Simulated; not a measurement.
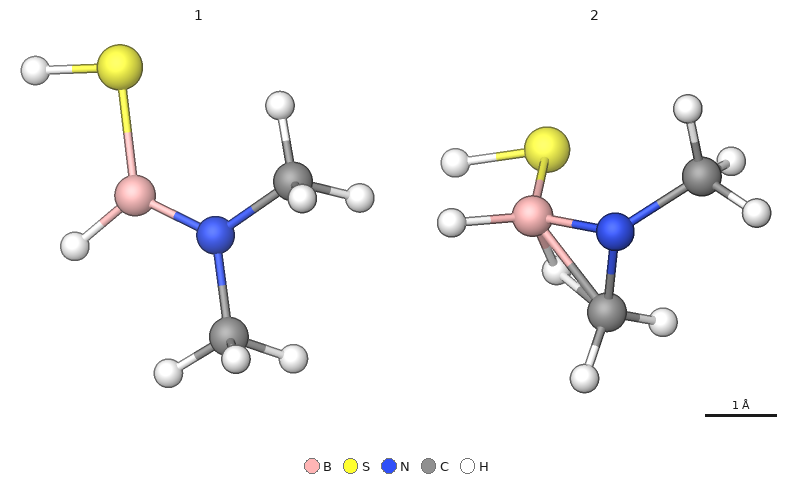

Two geometries of C₂H₈BNS (started from a transition state, displaced along its imaginary mode), drawn at one scale. One is the start of a relaxation, the other its converged end. The picture is a ball-and-stick view, seen at a tilt.

Computed with RKS PBE0-D4/def2-TZVP. (force threshold 0.005 eV/Å; at most 200 steps)

> Which of the two is the end point?

Structure 1 is the relaxed one. The largest move after the best rigid fit is that of an H atom, 1.65 Å. By element the largest moves are H 1.65 Å, S 1.59 Å, N 0.86 Å, B 0.62 Å, C 0.44 Å. Some distances before and after: H–S 1.800 → 4.376 Å, B–H 1.379 → 2.558 Å, B–C 1.714 → 2.480 Å, C–H 1.442 → 1.089 Å. Bonds break, among them: B–H (1.38 → 2.56 Å). Bond angles that change, for instance: B–N–C 72.1° → 122.0°, C–N–C 120.1° → 113.3°, N–C–H 117.1° → 110.9°. After 22 geometry steps the energy has fallen by 2.985 eV. The largest force component goes from 1.3 to 0.0029 eV/Å. Cost: 61 s on 8 threads of Oxide Virtual Turin-like, on a shared host.
